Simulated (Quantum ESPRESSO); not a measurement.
# Sr2SeS (invented, CuAu-ordered zincblende type): band edges, effective masses and transport, part 5 of 6

How do electrons and holes move in Sr2SeS (invented, CuAu-ordered zincblende type)? Find the band edges, their curvature and the transport coefficients against doping.

Quantum ESPRESSO 7.5; DFT LDA, scalar-relativistic, plane waves, GBRV ultrasoft pseudopotentials.

So far, gap on the ground-state mesh (eV): step 2 (a first look on a coarse mesh) 2.38; step 3 (relaxation) 2.60. The relaxed cell has a = 4.696, c = 6.644 Å (conventional setting).

## 6. Bands along a path

The levels are followed along a path through the zone.

A path through the symmetry points, for the eye.

The input, bands.in:

```
 &control
  verbosity = 'high'
    calculation='bands',
    prefix='x',
    outdir='./tmp',
    pseudo_dir='./pseudo',
 /
 &system
  nbnd = 26
    ibrav=0,
    nat=4,
    ntyp=3,
    ecutwfc=40.0,
    ecutrho=240.0,
    occupations='fixed',
 /
 &electrons
  diago_full_acc = .true.
  diago_thr_init = 1.0d-9
    conv_thr=1.0d-12,
    mixing_beta=0.7,
    electron_maxstep=100,
 /
ATOMIC_SPECIES
 S      32.0600  S.upf
 Se     78.9710  Se.upf
 Sr     87.6200  Sr.upf
CELL_PARAMETERS angstrom
     4.695997704    0.000000000    0.000000000
     0.000000000    4.695997704    0.000000000
     0.000000000    0.000000000    6.643879119
ATOMIC_POSITIONS crystal
 S      0.000000000   0.000000000   0.000000000
 Se     0.500000000   0.500000000   0.500000000
 Sr     0.000000000   0.500000000   0.237916305
 Sr     0.500000000   0.000000000   0.762083695
K_POINTS crystal
 75
   0.000000000  0.000000000  0.000000000 1
   0.000000000  0.062500000  0.000000000 1
   0.000000000  0.125000000  0.000000000 1
   0.000000000  0.187500000  0.000000000 1
   0.000000000  0.250000000  0.000000000 1
   0.000000000  0.312500000  0.000000000 1
   0.000000000  0.375000000  0.000000000 1
   0.000000000  0.437500000  0.000000000 1
      [... 67 more points cut here ...]
```

On the command line:

```console
OMP_NUM_THREADS=1 mpirun -n 4 pw.x -nk 4 -in bands.in > bands.out
```

The log of the run:

```text
[banner, memory and clock lines left out]
Program PWSCF v.7.5

     Atomic positions and unit cell read from directory:
     ./tmp/x.save/

     Message from routine setup:
     using ibrav=0 with symmetry is DISCOURAGED, use correct ibrav instead

     G-vector sticks info

     bravais-lattice index     =            0
     lattice parameter (alat)  =       8.8741  a.u.
     unit-cell volume          =     988.7217 (a.u.)^3
     number of atoms/cell      =            4
     number of atomic types    =            3
     number of electrons       =        32.00
     number of Kohn-Sham states=           26
     kinetic-energy cutoff     =      40.0000  Ry
     charge density cutoff     =     240.0000  Ry
     Exchange-correlation= SLA  PZ   NOGX NOGC
                           (   1   1   0   0   0   0   0)

     celldm(1)=   8.874150  celldm(2)=   0.000000  celldm(3)=   0.000000
     celldm(4)=   0.000000  celldm(5)=   0.000000  celldm(6)=   0.000000

     crystal axes: (cart. coord. in units of alat)
               a(1) = (   1.000000   0.000000   0.000000 )
               a(2) = (   0.000000   1.000000   0.000000 )
               a(3) = (   0.000000   0.000000   1.414796 )

     reciprocal axes: (cart. coord. in units 2 pi/alat)
               b(1) = (  1.000000  0.000000  0.000000 )
               b(2) = (  0.000000  1.000000  0.000000 )
               b(3) = (  0.000000  0.000000  0.706816 )

     PseudoPot. # 1 for S  read from file:
     ./pseudo/S.upf
     Pseudo is Ultrasoft + core correction, Zval =  6.0
     Using radial grid of  907 points,  6 beta functions with:
                l(1) =   0
                l(2) =   0
                l(3) =   1
                l(4) =   1
                l(5) =   2
                l(6) =   2
     Q(r) pseudized with  8 coefficients,  rinner =    1.300   1.300   1.300
                                                       1.300   1.300

     PseudoPot. # 2 for Se read from file:
     ./pseudo/Se.upf
     Pseudo is Ultrasoft + core correction, Zval =  6.0
     Using radial grid of  877 points,  6 beta functions with:
                l(1) =   0
                l(2) =   0
                l(3) =   1
                l(4) =   1
                l(5) =   2
                l(6) =   2
     Q(r) pseudized with  8 coefficients,  rinner =    1.300   1.300   1.300
                                                       1.300   1.300

     PseudoPot. # 3 for Sr read from file:
     ./pseudo/Sr.upf
     Pseudo is Ultrasoft + core correction, Zval = 10.0
     Using radial grid of  883 points,  6 beta functions with:
                l(1) =   0
                l(2) =   0
                l(3) =   1
                l(4) =   1
                l(5) =   2
                l(6) =   2
     Q(r) pseudized with  6 coefficients,  rinner =    1.400   1.400   1.400
                                                       1.400   1.400

     atomic species   valence    mass     pseudopotential
     S                 6.00    32.06000     S ( 1.00)
     Se                6.00    78.97100     Se( 1.00)
     Sr               10.00    87.62000     Sr( 1.00)

      8 Sym. Ops. (no inversion) found

   Cartesian axes

     site n.     atom                  positions (alat units)
         1        S      tau(   1) = (   0.0000000   0.0000000   0.0000000  )
         2        Se     tau(   2) = (   0.5000000   0.5000000   0.7073980  )
         3        Sr     tau(   3) = (   0.0000000   0.5000000   0.3366031  )
         4        Sr     tau(   4) = (   0.5000000   0.0000000   1.0781930  )

   Crystallographic axes

     site n.     atom                  positions (cryst. coord.)
         1        S      tau(   1) = (  0.0000000  0.0000000  0.0000000  )
         2        Se     tau(   2) = (  0.5000000  0.5000000  0.5000000  )
         3        Sr     tau(   3) = (  0.0000000  0.5000000  0.2379163  )
         4        Sr     tau(   4) = (  0.5000000  0.0000000  0.7620837  )

     number of k points=    75
                       cart. coord. in units 2pi/alat
        k(    1) = (   0.0000000   0.0000000   0.0000000), wk =   0.0266667
        k(    2) = (   0.0000000   0.0625000   0.0000000), wk =   0.0266667
        k(    3) = (   0.0000000   0.1250000   0.0000000), wk =   0.0266667
        k(    4) = (   0.0000000   0.1875000   0.0000000), wk =   0.0266667
        k(    5) = (   0.0000000   0.2500000   0.0000000), wk =   0.0266667
        k(    6) = (   0.0000000   0.3125000   0.0000000), wk =   0.0266667
        [...]

                       cryst. coord.
        k(    1) = (   0.0000000   0.0000000   0.0000000), wk =   0.0266667
        k(    2) = (   0.0000000   0.0625000   0.0000000), wk =   0.0266667
        k(    3) = (   0.0000000   0.1250000   0.0000000), wk =   0.0266667
        k(    4) = (   0.0000000   0.1875000   0.0000000), wk =   0.0266667
        k(    5) = (   0.0000000   0.2500000   0.0000000), wk =   0.0266667
        k(    6) = (   0.0000000   0.3125000   0.0000000), wk =   0.0266667
        [...]

     Dense  grid:    61997 G-vectors     FFT dimensions: (  45,  45,  64)

     Smooth grid:    33807 G-vectors     FFT dimensions: (  36,  36,  54)

     Dynamical RAM for                 wfc:       1.68 MB

     Dynamical RAM for     wfc (w. buffer):       1.68 MB

     Dynamical RAM for           str. fact:       2.84 MB

     Dynamical RAM for           local pot:       0.00 MB

     Dynamical RAM for          nlocal pot:       4.64 MB

     Dynamical RAM for                qrad:       3.73 MB

     Dynamical RAM for          rho,v,vnew:       5.80 MB

     Dynamical RAM for           G-vectors:       3.81 MB

     Dynamical RAM for          h,s,v(r/c):       0.12 MB

     Dynamical RAM for          <psi|beta>:       0.03 MB

     Dynamical RAM for                 psi:       3.35 MB

     Dynamical RAM for                hpsi:       3.35 MB

     Dynamical RAM for                spsi:       3.35 MB

     Dynamical RAM for      wfcinit/wfcrot:       3.37 MB

     Dynamical RAM for           addusdens:      45.17 MB

     Check: negative core charge=   -0.000003

     The potential is recalculated from file :
     ./tmp/x.save/charge-density

     negative rho (up, down):  1.322E-01 0.000E+00
     Starting wfcs are   34 randomized atomic wfcs

     Band Structure Calculation
     Davidson diagonalization with overlap

     Computing kpt #:     1  of    19 on this pool

     Computing kpt #:     2  of    19 on this pool

     Computing kpt #:     3  of    19 on this pool

     Computing kpt #:     4  of    19 on this pool

     Computing kpt #:     5  of    19 on this pool

     Computing kpt #:     6  of    19 on this pool

     Computing kpt #:     7  of    19 on this pool

     Computing kpt #:     8  of    19 on this pool

     Computing kpt #:     9  of    19 on this pool

     Computing kpt #:    10  of    19 on this pool

     Computing kpt #:    11  of    19 on this pool

     Computing kpt #:    12  of    19 on this pool

     Computing kpt #:    13  of    19 on this pool

     Computing kpt #:    14  of    19 on this pool

     Computing kpt #:    15  of    19 on this pool

     Computing kpt #:    16  of    19 on this pool

     Computing kpt #:    17  of    19 on this pool

     Computing kpt #:    18  of    19 on this pool

     Computing kpt #:    19  of    19 on this pool

     ethr =  1.00E-09,  avg # of iterations = 55.7

     End of band structure calculation

          k = 0.0000 0.0000 0.0000 (  4185 PWs)   bands (ev):

   -30.2651 -30.2568 -12.5615 -12.3903 -12.3903 -12.3351 -12.3295 -12.3295
    -7.4412  -6.8504   1.4895   2.3332   2.3332   2.3953   2.8832   2.8832
     5.4793   6.2517   7.8204   8.5074   8.5507   9.6871   9.6871   9.9013
    10.7344  10.7713

          k = 0.0000 0.0625 0.0000 (  4209 PWs)   bands (ev):

   -30.2650 -30.2568 -12.5600 -12.3928 -12.3897 -12.3364 -12.3342 -12.3297
    -7.4322  -6.8492   1.5106   2.3009   2.3367   2.4018   2.8510   2.8806
     5.5565   6.2672   7.8179   8.4490   8.5418   9.5530   9.7621  10.0139
    10.7527  10.7544

          k = 0.0000 0.1250 0.0000 (  4212 PWs)   bands (ev):

   -30.2645 -30.2569 -12.5559 -12.4000 -12.3880 -12.3497 -12.3381 -12.3304
    -7.4066  -6.8460   1.5720   2.2163   2.3468   2.4194   2.7622   2.8733
     5.7631   6.3229   7.8235   8.3069   8.5175   9.3259   9.9574  10.1741
    10.7071  10.8016

          k = 0.0000 0.1875 0.0000 (  4228 PWs)   bands (ev):

   -30.2638 -30.2569 -12.5498 -12.4102 -12.3853 -12.3711 -12.3424 -12.3316
    -7.3677  -6.8419   1.6675   2.1072   2.3619   2.4423   2.6344   2.8625
     6.0272   6.4575   7.8596   8.1401   8.4841   9.0711  10.2019  10.3244
    10.6279  10.8239

     [... levels at further points cut ...]
          k = 0.5000 0.5000 0.3534 (  4296 PWs)   bands (ev):

   -30.2570 -30.2570 -12.5397 -12.5383 -12.4344 -12.3855 -12.3855 -12.3813
    -7.0859  -6.7035   1.9734   1.9734   2.2221   2.2221   2.7485   2.8521
     6.2258   6.4282   7.7409   7.7409   9.3913   9.3913   9.4963   9.9955
    10.9390  10.9390

     XML data file, pseudopotentials, collected wavefunctions
```

Run time: 42 s. Hardware: 4 MPI ranks of Arm Neoverse V1, shared host; peak memory 0.1 GiB.

Electronic bands along the path, in eV, zero at the Fermi or highest occupied level of the dense run; v1 is the highest filled band, c1 the lowest empty one:

```tsv
point	v4	v3	v2	v1	c1	c2	c3	c4
Γ	-0.55	-0.49	0.00	0.00	2.60	3.37	4.94	5.62
X	-0.61	-0.49	-0.46	-0.07	4.18	4.63	4.94	5.23
M	-0.12	-0.07	-0.07	-0.03	3.24	3.42	4.93	4.93
Γ	-0.55	-0.49	0.00	0.00	2.60	3.37	4.94	5.62
Z	-0.47	-0.47	-0.12	-0.12	3.94	4.01	4.71	4.98
R	-0.48	-0.32	-0.28	-0.11	4.80	5.01	5.35	5.52
A	-0.66	-0.66	-0.14	-0.03	3.34	3.54	4.86	4.86
Z	-0.47	-0.47	-0.12	-0.12	3.94	4.01	4.71	4.98
jump to X	-0.61	-0.49	-0.46	-0.07	4.18	4.63	4.94	5.23
R	-0.48	-0.32	-0.28	-0.11	4.80	5.01	5.35	5.52
jump to M	-0.12	-0.07	-0.07	-0.03	3.24	3.42	4.93	4.93
A	-0.66	-0.66	-0.14	-0.03	3.34	3.54	4.86	4.86
```

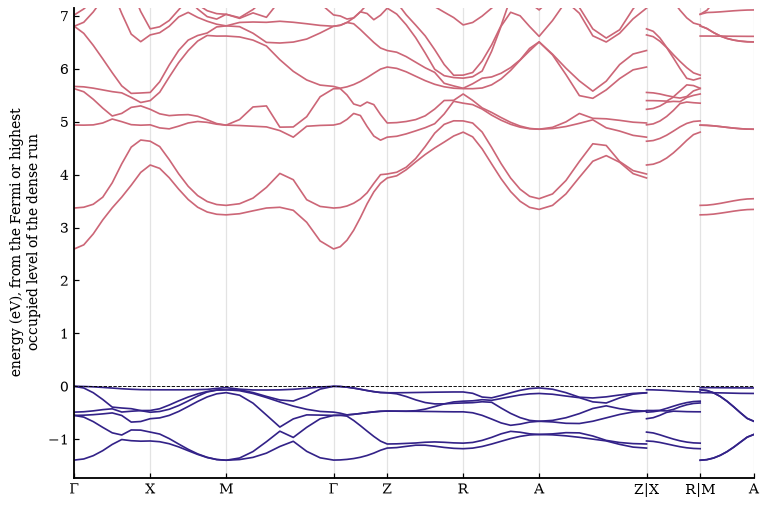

Electronic bands along the path; lines of filled and empty bands in two colours.

On this path the gap is direct, 2.60 eV, with the valence top at Γ and the conduction bottom at Γ.

(Continued in part 6 of 6.)

[Launcher and loader lines and one remark on files are left out of these logs.]

[Logs are printed without paths, hosts, clocks, repeated set-up lines and the standing remarks that a program may print on its own settings, such as how far it seeks lower states.]

[Hosts, paths, dates, database ids (printed as entryN), source tags and the programs' standing remarks are cut or masked in the printed files.]
